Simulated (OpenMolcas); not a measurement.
**AlClF$_{2}$: single-point calculation (part 1 of 3)**

AlClF$_{2}$, computed with CASSCF/ANO-RCC-VDZP, DKH2 (OpenMolcas 26.06).

The geometry comes from this level: GFN2-xTB.

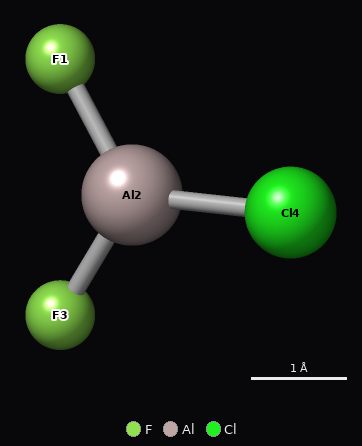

The input geometry (ball-and-stick view, seen at a tilt; atoms are numbered from 1 in the order of the input). Sticks mark near contacts.

The input:
```
* AlClF2 CASSCF
&GATEWAY
COORD=geom.xyz
BASIS=ANO-RCC-MB
GROUP=NoSym
&SEWARD
&RASSCF
FILEORB=$CurrDir/step1.ScfOrb
SPIN=1
NACTEL=10 0 0
INACTIVE=19
RAS2=9
ORBLISTING=Nothing
>>> COPY $Project.RunFile RUNFIL1
>>> COPY $Project.RasOrb INPORB
&GATEWAY
COORD=geom.xyz
BASIS=ANO-RCC-VDZP
GROUP=NoSym
RICD
&SEWARD
>>> COPY $Project.RunFile RUNFIL2
&EXPBAS
&RASSCF
FILEORB=$Project.ExpOrb
SPIN=1
NACTEL=10 0 0
INACTIVE=19
RAS2=9
ORBLISTING=Nothing
ORBAPPEAR=Compact
```

File geom.xyz:
```
4

F      1.006510     0.678460     1.147330
Al     0.032630    -0.023990     0.025420
F      0.300970    -1.637440    -0.133960
Cl    -1.340120     0.982970    -1.038790
```

Run as:
```bash
export MOLCAS_MEM=1860
pymolcas step2.inp > step2.log
```

The program's output:
```
--- Start Module: gateway ---

                                              &GATEWAY

                       available to each process: 1.9 GB of memory, 1 thread

++    Symmetry information:
      ---------------------

                    Character Table for C1

                             E
                    a        1  x, y, xy, Rz, z, xz, Ry, yz, Rx, I
--

++    Basis set information:
      ----------------------

      Basis set label: F.ANO-RCC...2S1P.

      Electronic valence basis set:
      ------------------
      Associated Effective Charge   9.000000 au
      Associated Actual Charge      9.000000 au
      Nuclear Model: Point charge

      Shell  nPrim  nBasis  Cartesian Spherical Contaminant
         s      14       2        X
         p       9       1        X

      Basis set label: AL.ANO-RCC...3S2P.

      Electronic valence basis set:
      ------------------
      Associated Effective Charge  13.000000 au
      Associated Actual Charge     13.000000 au
      Nuclear Model: Point charge

      Shell  nPrim  nBasis  Cartesian Spherical Contaminant
         s      17       3        X
         p      12       2        X

      Basis set label: F.ANO-RCC...2S1P.

      Electronic valence basis set:
      ------------------
      Associated Effective Charge   9.000000 au
      Associated Actual Charge      9.000000 au
      Nuclear Model: Point charge

      Shell  nPrim  nBasis  Cartesian Spherical Contaminant
         s      14       2        X
         p       9       1        X

      Basis set label: CL.ANO-RCC...3S2P.

      Electronic valence basis set:
      ------------------
      Associated Effective Charge  17.000000 au
      Associated Actual Charge     17.000000 au
      Nuclear Model: Point charge

      Shell  nPrim  nBasis  Cartesian Spherical Contaminant
         s      17       3        X
         p      12       2        X
--

++    Molecular structure info:
      -------------------------

                    ************************************************
                    **** Cartesian Coordinates / bohr, angstrom ****
                    ************************************************

     Center  Label                x              y              z                     x              y              z
        1      F1               1.902028       1.282104       2.168139              1.006510       0.678460       1.147330
        2      AL2              0.061662      -0.045335       0.048037              0.032630      -0.023990       0.025420
        3      F3               0.568751      -3.094313      -0.253148              0.300970      -1.637440      -0.133960
        4      CL4             -2.532460       1.857544      -1.963029             -1.340120       0.982970      -1.038790

                    ***************************************
                    *    InterNuclear Distances / bohr    *
                    ***************************************

               1 F1            2 AL2           3 F3            4 CL4
    1 F1       0.000000
    2 AL2      3.105459        0.000000
    3 F3       5.176223        3.105499        0.000000
    4 CL4      6.087887        3.794048        6.087864        0.000000

                    *******************************************
                    *    InterNuclear Distances / angstrom    *
                    *******************************************

               1 F1            2 AL2           3 F3            4 CL4
    1 F1       0.000000
    2 AL2      1.643338        0.000000
    3 F3       2.739139        1.643359        0.000000
    4 CL4      3.221571        2.007724        3.221559        0.000000
--

            Nuclear Potential Energy            199.51215015 au

--- Stop Module: gateway /rc=_RC_ALL_IS_WELL_ ---

--- Start Module: seward ---

                                              &SEWARD

                       available to each process: 1.9 GB of memory, 1 thread

               SEWARD will generate:
                  Multipole Moment integrals up to order  2
                  Kinetic Energy integrals
                  Nuclear Attraction integrals (point charge)
                  One-Electron Hamiltonian integrals
                  Velocity integrals
                  Relativistic Douglas-Kroll-Hess integrals:
                    - Parametrization         : EXP
                    - DKH order of Hamiltonian: 2
                    - DKH order of Properties : 0
                         - multipole moment operators
                         - electric potential operators
                         - contact operators
                  Orbital angular momentum around ( -0.3997   0.2932  -0.3098 )
                  Velocity quadrupole around ( -0.3997   0.2932  -0.3098 )
                  Atomic mean-field integrals
                  Two-Electron Repulsion integrals

                   Integrals are discarded if absolute value <: 1.00E-14
                   Integral cutoff threshold is set to       <: 1.00E-16

            Nuclear Potential Energy            199.51215015 au

      Basis set specifications :
      Symmetry species         a
      Basis functions           28

--- Stop Module: seward /rc=_RC_ALL_IS_WELL_ ---
--- Module seward spent 1 second ---

--- Start Module: rasscf ---

                                              &RASSCF

                       available to each process: 1.9 GB of memory, 1 thread

      Header of the ONEINT file:
      --------------------------

      OrdInt status: non-squared

      Cartesian coordinates in angstrom:
      -----------------------------------------------------
      No.  Label        X            Y            Z
      -----------------------------------------------------
       1   F1         1.00651000   0.67846000   1.14733000
       2   AL2        0.03263000  -0.02399000   0.02542000
       3   F3         0.30097000  -1.63744000  -0.13396000
       4   CL4       -1.34012000   0.98297000  -1.03879000
      -----------------------------------------------------
      Nuclear repulsion energy =  199.51215015

++    Wave function specifications:
      -----------------------------

      Number of closed shell electrons          38
      Number of electrons in active shells      10
      Max number of holes in RAS1 space          0
      Max nr of electrons in RAS3 space          0
      Number of inactive orbitals               19
      Number of active orbitals                  9
      Number of secondary orbitals               0
      Spin quantum number                      0.0
      State symmetry                             1
--

++    Orbital specifications:
      -----------------------

      Symmetry species                           1
                                                 a
      Frozen orbitals                            0
      Inactive orbitals                         19
      Active orbitals                            9
      RAS1 orbitals                              0
      RAS2 orbitals                              9
      RAS3 orbitals                              0
      Secondary orbitals                         0
      Deleted orbitals                           0
      Number of basis functions                 28
--

++    CI expansion specifications:
      ----------------------------

      Number of CSFs                          5292
      Number of spin combinations             8001
      Number of determinants                 15876
      Number of root(s) required                 1
      Root chosen for geometry opt.              1
      CI root used                               1

      highest root included in the CI            1
      max. size of the explicit Hamiltonian    200
--

++    Optimization specifications:
      ----------------------------

      RASSCF algorithm: Conventional
      Maximum number of macro iterations       200
      Maximum number of SX iterations          100
      Threshold for RASSCF energy            1.000E-08
      Threshold for max MO rotation          1.000E-01
      Threshold for max BLB element          1.000E-04
      Level shift parameter                  5.000E-01
      Make Quasi-Newton update
--

      The MO-coefficients are taken from the file:
      step1.ScfOrb
      Title: SCF orbitals

      Total molecular charge    0.00

      ************************************************************************************************************************
      *                                            Wave function control section                                             *
      ************************************************************************************************************************

                                         RASSCF iterations: Energy and convergence statistics
                                         ----------------------------------------------------

          iter iter root      energy       change     param      element    value   shift minimum  type update hh:mm:ss
 Nr of preliminary CI iterations:   4
        1   1   21    1  -902.41448550    0.00E+00   3.55E-01*  19  25 1  2.36E-02*  0.00   0.00    SX    NO    0:00:00
        2   4    9    1  -902.42607986   -1.16E-02*  2.43E-01*  19  25 1  1.10E-02*  0.00   0.00    SX    NO    0:00:00
        3   3    9    1  -902.42952268   -3.44E-03* -1.77E-01*  15  26 1  5.37E-03*  0.00   0.00    SX    NO    0:00:00
        4   4   10    1  -902.43173921   -2.22E-03* -1.57E-01*  15  26 1  3.40E-03*  0.00   0.00    SX    NO    0:00:00
        5   4   10    1  -902.43337993   -1.64E-03* -2.58E-01*  14  27 1 -2.71E-03*  0.00   2.50    QN   YES    0:00:00
        6   5    9    1  -902.43536896   -1.99E-03* -1.15E-01*  19  25 1 -4.57E-03*  0.00   1.66    LS   YES    0:00:00
        7   4    9    1  -902.43577239   -4.03E-04*  7.06E-02   19  25 1 -7.32E-03*  0.00   1.58    QN   YES    0:00:00
        8   4    9    1  -902.43604737   -2.75E-04*  4.03E-02   19  25 1 -3.42E-03*  0.00   1.66    LS   YES    0:00:00
        9   4    9    1  -902.43609771   -5.03E-05*  1.65E-02   17  26 1  2.11E-03*  0.00   1.15    QN   YES    0:00:00
       10   4    9    1  -902.43613564   -3.79E-05*  1.15E-02   18  27 1  9.13E-04*  0.00   1.72    LS   YES    0:00:00
       11   4    8    1  -902.43614372   -8.08E-06*  6.71E-03   19  25 1  9.73E-04*  0.00   1.04    QN   YES    0:00:00
       12   4    8    1  -902.43614770   -3.98E-06*  2.68E-03   17  28 1  2.85E-04*  0.00   1.39    QN   YES    0:00:00
       13   3    6    1  -902.43614817   -4.76E-07* -5.14E-04   17  28 1  7.28E-05   0.00   1.07    QN   YES    0:00:00
       14   3    6    1  -902.43614819   -1.61E-08*  3.09E-04   13  26 1 -2.14E-05   0.00   1.44    QN   YES    0:00:00
       15   1    5    1  -902.43614819   -2.54E-09  -8.75E-05   17  28 1 -9.76E-06   0.00   0.88    QN   YES    0:00:00
      Convergence after 15 iterations
       16   1    5    1  -902.43614819   -2.28E-10  -8.75E-05   17  28 1 -2.82E-06   0.00   0.88    QN   YES    0:00:00

      ************************************************************************************************************************
                                                      Wave function printout:
                       occupation of active orbitals, and spin coupling of open shells (u,d: Spin up or down)
      ************************************************************************************************************************

      Note: transformation to natural orbitals
      has been made, which may change the order of the CSFs.

      printout of CI-coefficients larger than  0.05 for root  1
      energy=    -902.436148
      conf/sym  111111111     Coeff  Weight
             1  222220000  -0.98395 0.96817
           434  2ud220ud0   0.05756 0.00331
           529  202220200   0.05254 0.00276
           901  uu222dd00   0.05891 0.00347

      Natural orbitals and occupation numbers for root  1
      sym 1:   1.987141   1.979653   1.984764   1.990232   1.992292   0.021683   0.025711   0.012669   0.005855

      ************************************************************************************************************************
      *                                                    Final results                                                     *
      ************************************************************************************************************************

++    Final optimization conditions:
      ------------------------------

      Average CI energy                            -902.43614819
      RASSCF energy for state  1                   -902.43614819
      Super-CI energy                                -0.00000000
      RASSCF energy change                            0.00000000
      Max change in MO coefficients              -5.548E-05
      Max non-diagonal density matrix element    -8.749E-05
      Maximum BLB matrix element                 -2.820E-06
      (orbital pair  17,  28 in symmetry   1)
      Norm of electronic gradient            4.161E-06
--

      Final state energy(ies):
      ------------------------

::    RASSCF root number  1 Total energy:   -902.43614819
      Von Neumann Entropy (Root   1) =  0.26979

      Mulliken population analysis for root number:  1
      -----------------------------------------------

++    Molecular charges:
      ------------------

      Mulliken charges per centre
      ---------------------------

                F1      AL2     F3      CL4
      Total    9.5825 11.3346  9.5825 17.5004

      N-E     -0.5825  1.6654 -0.5825 -0.5004

      Total electronic charge=   48.000000

      Total            charge=   -0.000000
--

      Expectation values of various properties for root number:  1
      -----------------------------------------------------------

++    Molecular properties:
      ---------------------

      Charge (e):
                      =   -0.0000
      Dipole Moment (debye):
      Origin of the operator (angstrom)=   -0.2115    0.1552   -0.1640
                   X=  2.4584E-01               Y= -1.8085E-01               Z=  1.9178E-01           Total=  3.6045E-01
      Quadrupole Moment (debye*angstrom):
      Origin of the operator (angstrom)=   -0.2115    0.1552   -0.1640
                  XX= -3.8759E+01              XY=  2.3693E+00              XZ= -6.0059E+00              YY= -4.2374E+01
                  YZ= -4.2809E-01              ZZ= -3.7808E+01
      In traceless form (debye*angstrom)
                  XX=  1.3318E+00              XY=  3.5540E+00              XZ= -9.0089E+00              YY= -4.0903E+00
                  YZ= -6.4213E-01              ZZ=  2.7585E+00
--

      LoProp population analysis for root number:  1
      -----------------------------------------------

++    LoProp analysis:
      ----------------

++    Static properties:
      ------------------

      LoProp Charges per center

                   F1       AL2      F3       CL4
      Nuclear      9.0000  13.0000   9.0000  17.0000
      Electronic  -9.4332 -11.8517  -9.4332 -17.2820

      Total       -0.4332   1.1483  -0.4332  -0.2820
--

      Natural Bond Order analysis for root number:  1

++    Natural Bond Order analysis
      ---------------------------
      Based on LoProp computed density
      -------------------------------------------------------------------------------------
      Atom A       Atom B       Bond Order
      -------------------------------------------------------------------------------------
      NBO located      1.000 non-bonded electrons on atom F1
      NBO located      0.989 non-bonded electrons on atom F1
      NBO located      1.008 non-bonded electrons on atom F1
      NBO located      1.000 non-bonded electrons on atom AL2
      NBO located      1.000 non-bonded electrons on atom AL2
      NBO located      0.995 non-bonded electrons on atom AL2
      NBO located      0.997 non-bonded electrons on atom AL2
      NBO located      0.997 non-bonded electrons on atom AL2
      NBO located      0.955 non-bonded electrons on atom F3
      NBO located      1.000 non-bonded electrons on atom F3
      NBO located      1.006 non-bonded electrons on atom F3
      NBO located      1.007 non-bonded electrons on atom CL4
      NBO located      0.998 non-bonded electrons on atom CL4
      NBO located      1.000 non-bonded electrons on atom CL4
      NBO located      1.000 non-bonded electrons on atom CL4
      NBO located      1.000 non-bonded electrons on atom CL4
      NBO located      1.000 non-bonded electrons on atom CL4
      The remaining    7.566 electrons are to be considered as diffuse
--

--

      Average orbitals are written to the RASORB file
      Natural orbitals for root   1 are written to the RASORB.1 file
      Spin density orbitals for root   1 are written to the SPDORB.1 file

--- Stop Module: rasscf /rc=_RC_ALL_IS_WELL_ ---
--- Module rasscf spent 1 second ---

>>> COPY step2.RunFile RUNFIL1

>>> COPY step2.RasOrb INPORB

--- Start Module: gateway ---

                                              &GATEWAY

                       available to each process: 1.9 GB of memory, 1 thread

++    Symmetry information:
      ---------------------

                    Character Table for C1

                             E
                    a        1  x, y, xy, Rz, z, xz, Ry, yz, Rx, I
--

++    Basis set information:
      ----------------------

      Basis set label: F.ANO-RCC...3S2P1D.

      Electronic valence basis set:
      ------------------
      Associated Effective Charge   9.000000 au
      Associated Actual Charge      9.000000 au
      Nuclear Model: Point charge
```

Run time: the OpenMolcas run behind this (4 atoms in its input) needed 15 s (wall time) on one thread of Intel Xeon Platinum 8488C (Sapphire Rapids). The host was shared with other jobs, which can slow a run.
